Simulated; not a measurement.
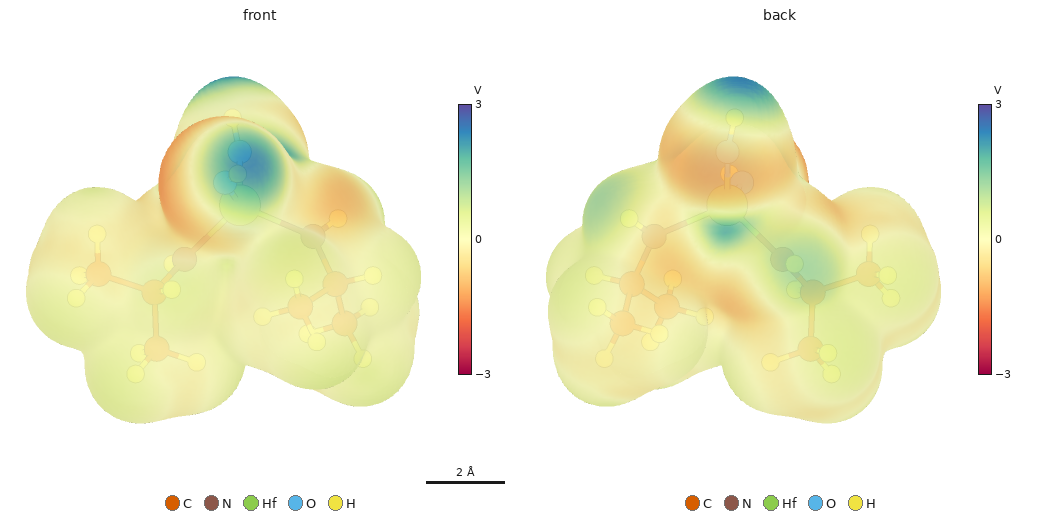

C$_{6}$H$_{18}$HfN$_{2}$O$_{2}$ (SMILES CC(C)[NH][Hf]([OH])([OH])[NH]C(C)C). The electrostatic potential painted on the density surface at 0.002 e/bohr³, seen from the front and from behind; the colour scale runs from red (negative) to blue (positive).

Geometry: PBE0-D4/def2-TZVP; core potentials replace the inner electrons of Hf.

The calculation used an electronic-structure code, RKS PBE0-D4/def2-TZVPP.

```yaml
atoms:
  - { symbol: C, position_ang: [-1.5866, -0.2728, -1.5865] }
  - { symbol: C, position_ang: [-2.6061, -0.0073, -0.4920] }
  - { symbol: C, position_ang: [-2.9825, -1.3007, 0.2201] }
  - { symbol: N, position_ang: [-2.0852, 0.9841, 0.4299] }
  - { symbol: Hf, position_ang: [-0.1947, 1.7045, 0.7744] }
  - { symbol: O, position_ang: [-0.3377, 2.5964, 2.4900] }
  - { symbol: O, position_ang: [0.4058, 2.7941, -0.7225] }
  - { symbol: N, position_ang: [1.1665, 0.1806, 0.9121] }
  - { symbol: C, position_ang: [2.0366, -0.3960, -0.0985] }
  - { symbol: C, position_ang: [3.4872, 0.0280, 0.0982] }
  - { symbol: C, position_ang: [1.9144, -1.9136, -0.1380] }
  - { symbol: H, position_ang: [-1.3338, 0.6482, -2.1188] }
  - { symbol: H, position_ang: [-1.9656, -0.9928, -2.3147] }
  - { symbol: H, position_ang: [-0.6696, -0.6900, -1.1569] }
  - { symbol: H, position_ang: [-3.5134, 0.3881, -0.9753] }
  - { symbol: H, position_ang: [-3.7174, -1.1120, 1.0071] }
  - { symbol: H, position_ang: [-2.0958, -1.7404, 0.6858] }
  - { symbol: H, position_ang: [-3.4110, -2.0300, -0.4739] }
  - { symbol: H, position_ang: [-2.7975, 1.2580, 1.0974] }
  - { symbol: H, position_ang: [-0.1827, 3.3318, 3.0742] }
  - { symbol: H, position_ang: [0.1856, 3.2870, -1.5069] }
  - { symbol: H, position_ang: [1.3559, -0.2398, 1.8160] }
  - { symbol: H, position_ang: [1.7085, -0.0047, -1.0705] }
  - { symbol: H, position_ang: [3.8586, -0.3295, 1.0641] }
  - { symbol: H, position_ang: [3.5710, 1.1163, 0.0854] }
  - { symbol: H, position_ang: [4.1342, -0.3805, -0.6835] }
  - { symbol: H, position_ang: [2.2442, -2.3431, 0.8140] }
  - { symbol: H, position_ang: [2.5323, -2.3452, -0.9301] }
  - { symbol: H, position_ang: [0.8786, -2.2185, -0.3005] }
```

Q: Which sites attract a positive test charge, and which a negative one?

A: A positive charge is drawn to the negative regions and a negative charge to the positive ones. The most negative region (about −1.3 V) lies over O7, the most positive (about +2.3 V) over H20 and H21. O7 is a likely acceptor of a hydrogen bond.

The PBE0-D4/def2-TZVPP single point behind this (29 atoms in its input) took 8.5 s (wall time) on one NVIDIA H100 GPU, with 11 threads of AMD EPYC 7R13. The command was `dft run in.yaml --threads 11 --pin off --events-out ev --progress --plain --max-ram 174080MiB --backend cuda --devices 0, --max-vram 75GiB`. The host was shared with other jobs. The program was a development build.
